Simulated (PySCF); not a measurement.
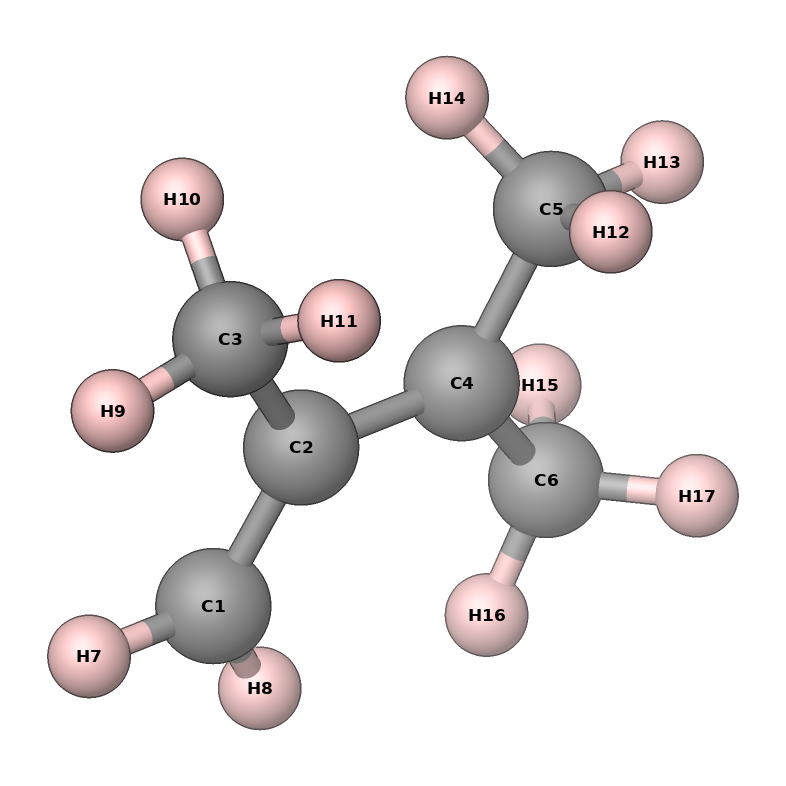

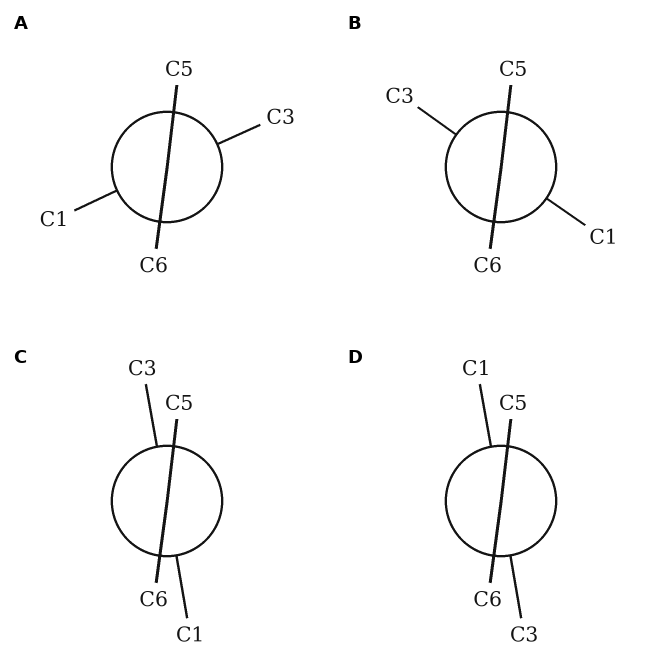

Distant atoms are faded towards the background colour. Bonds that would overlap in a projection are set slightly apart. State: charge +1, singlet. The geometry was computed by an optimisation with PBE0-D3(BJ)/def2-SVP. No frequency run is at hand to confirm it as a minimum.

Which Newman projection shows the view along C4–C2, with C4 in front?

Answer. C. The torsion angle C5–C4–C2–C3 is −1°, synperiplanar (eclipsed).

The PBE0-D3(BJ)/def2-SVP geometry optimisation behind this (17 atoms in its input) took 41 s of wall time on one thread (processor not recorded).
